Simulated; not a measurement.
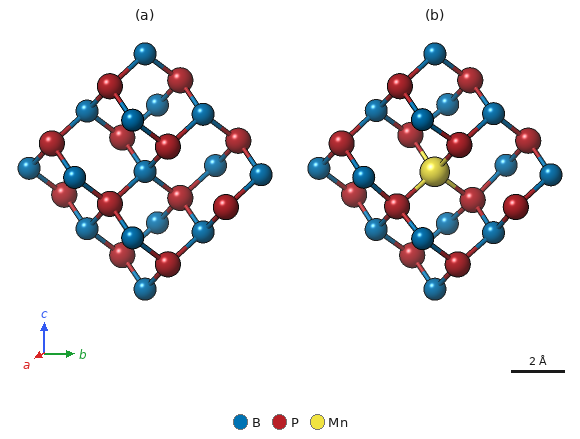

Left: perfect BP. Right: the same region with one point defect, after relaxing the atoms in a supercell of 64 sites. The picture is a ball-and-stick view of the atoms within 4.6 Å of one point, in a slice 5.0 Å thick across the line of sight, seen slightly off an axis.

All numbers below come from DFT, PBEsol, PAW, plane waves. Settings: plane-wave cutoff 420 eV; k-point mesh 1 × 1 × 1; mesh shifted by (0.25, 0.25, 0.25); no spin polarisation. Fermi-Dirac smearing of 0.01 eV. The axes drawn are those of the host's conventional cell.

### What kind of defect was made?

A boron atom is replaced by manganese.

The charge state of the cell is 0.

### How does the lattice respond?

In the host the B atom has 4 P at 1.96 Å; the Mn atom ends with 4 P at 2.09 to 2.11 Å. Of the host's atoms, a phosphorus atom moves furthest from its site, by 0.14 Å.

Limits of the set-up: an element that often carries a moment was run without spin polarisation.

Timing: the PBEsol relaxation behind this (64 atoms in its input) took 20 s of wall time on 7 threads of Arm Neoverse V2. Command: `dft run in.yaml --threads 7 --pin off --max-ram 13300MiB --runs-dir r --events-out ev --progress --plain`. The machine was shared, so the time is rough. The program was a development build.
